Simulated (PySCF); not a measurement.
# NMR shielding calculation of C3H5NO

- system: C3H5NO (acrylamide)
- method: GIAO PBE0/pcSseg-1 NMR shielding, non-relativistic, gas phase (PySCF 2.14.0)

The geometry comes from this level: PBE0-D3(BJ)/def2-SVP. Figures and captions count atoms from 1; the log counts them from 0 in places.

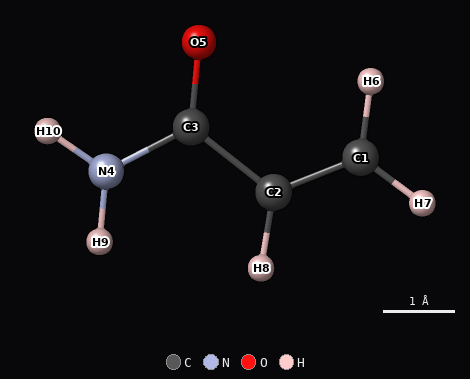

Figure 1. The structure (ball-and-stick view, seen on its broad side; atoms are numbered from 1 in the order of the input). Bond lengths as drawn: C–C 1.33 to 1.50 Å, C–H 1.09 to 1.10 Å, C–N 1.36 Å, C–O 1.21 Å and H–N 1.01 Å.

Key numbers:

- outcome: converged
- total energy: −246.988700 hartree
- HOMO: −7.45 eV
- LUMO: −1.02 eV
- dipole moment: 3.65 D
- isotropic shielding, C: 21.1 to 49.2 ppm
- isotropic shielding, N: 150.9 ppm
- isotropic shielding, O: −50.0 ppm
- isotropic shielding, H: 24.3 to 27.0 ppm
- hardware: 1 CPU thread, shared host
- wall time: 4.7 s
- peak memory: 0.53 GiB

The input:
```
{"job": {"kind": "nmr", "xc": "PBE0", "basis": "pcSseg-1", "pop": false}, "charge": 0, "multiplicity": 1}
C     -1.762898    -0.203699     0.371553
C     -0.565788    -0.409641    -0.177616
C      0.596328     0.448261     0.208416
N      1.755100     0.151942    -0.440293
O      0.516532     1.338728     1.031163
H     -1.880838     0.599498     1.105630
H     -2.631287    -0.813068     0.110409
H     -0.412828    -1.204447    -0.916244
H      1.823768    -0.592196    -1.117795
H      2.578621     0.695219    -0.219149
```

The first line tells a small driver script what to run in PySCF; the rest is the geometry in Å.

Command:
```bash
OMP_NUM_THREADS=1 python <driver script> task.json out
```

Output:
```
coarse grid: 8512 points
cycle   1  E = -246.8099319877  dE =  7.485e-01  |g| = 8.318e-01  |ddm| = 2.794e+00
cycle   2  E = -246.2909189606  dE =  5.190e-01  |g| = 1.800e+00  |ddm| = 2.724e+00
cycle   3  E = -246.9424179567  dE = -6.515e-01  |g| = 1.970e-01  |ddm| = 2.154e+00
cycle   4  E = -246.9499257663  dE = -7.508e-03  |g| = 7.893e-02  |ddm| = 1.784e-01
cycle   5  E = -246.9510920973  dE = -1.166e-03  |g| = 2.041e-02  |ddm| = 5.125e-02
cycle   6  E = -246.9511874767  dE = -9.538e-05  |g| = 4.701e-03  |ddm| = 1.716e-02
cycle   7  E = -246.9511920585  dE = -4.582e-06  |g| = 1.567e-03  |ddm| = 4.182e-03
final grid: 82688 points
cycle   8  E = -246.9886688456  dE = -5.013e-06  |g| = 1.264e-02  |ddm| = 2.350e-02
cycle   9  E = -246.9885839562  dE =  8.489e-05  |g| = 2.466e-02  |ddm| = 2.749e-02
cycle  10  E = -246.9886994212  dE = -1.155e-04  |g| = 1.995e-03  |ddm| = 1.971e-02
cycle  11  E = -246.9887002892  dE = -8.680e-07  |g| = 3.438e-04  |ddm| = 1.650e-03
cycle  12  E = -246.9887003143  dE = -2.513e-08  |g| = 1.531e-04  |ddm| = 3.682e-04
cycle  13  E = -246.9887003203  dE = -5.950e-09  |g| = 2.084e-05  |ddm| = 1.380e-04
cycle  14  E = -246.9887003204  dE = -9.140e-11  |g| = 7.958e-06  |ddm| = 2.518e-05
```

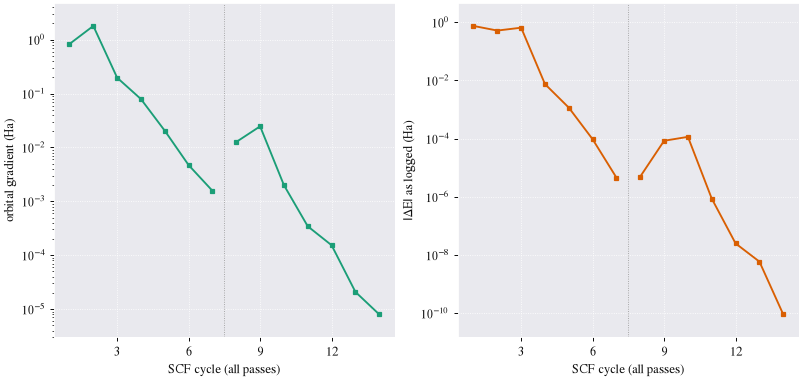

Figure 2. Convergence of the self-consistent field: orbital gradient and size of the energy change against the SCF cycle. The dotted line marks the change from a coarse to the final integration grid. The first 7 cycles use a coarse grid, the final grid takes over at cycle 8, and the field converges after 14 cycles in all.

```
converged SCF energy = -246.9887003204

GIAO shielding tensors (ppm)
atom      isotropic    diamagn.    paramagn.     s11        s22        s33       span
  0 C       44.886     253.582    -208.696    -81.427     43.364    172.720    254.147
  1 C       49.174     258.576    -209.402    -67.437     71.731    143.228    210.665
  2 C       21.108     244.669    -223.561    -71.839     38.537     96.626    168.465
  3 N      150.860     323.319    -172.459     63.827    149.131    239.624    175.797
  4 O      -49.985     401.703    -451.688   -319.730   -187.711    357.486    677.216
  5 H       24.329      29.935      -5.606     21.232     23.584     28.170      6.938
  6 H       25.263      28.755      -3.492     22.403     25.163     28.223      5.821
  7 H       25.403      32.456      -7.053     23.065     24.083     29.061      5.996
  8 H       26.757      32.480      -5.722     22.304     25.507     32.462     10.158
  9 H       26.961      30.318      -3.358     23.078     23.368     34.436     11.359
```

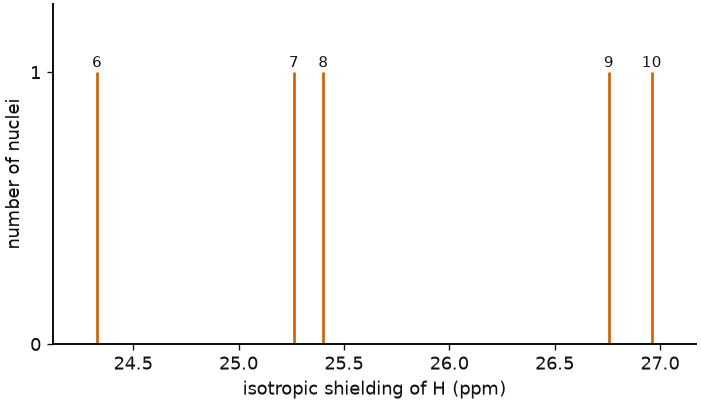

Figure 3. Isotropic shieldings of the hydrogen nuclei in this fixed geometry, labelled by atom number; shielding grows to the right, so chemical shift grows to the left. The least shielded is H6 (24.3 ppm), the most shielded H10 (27.0 ppm).

Hardware used: one thread of Arm Neoverse V2. The machine was shared with other jobs.
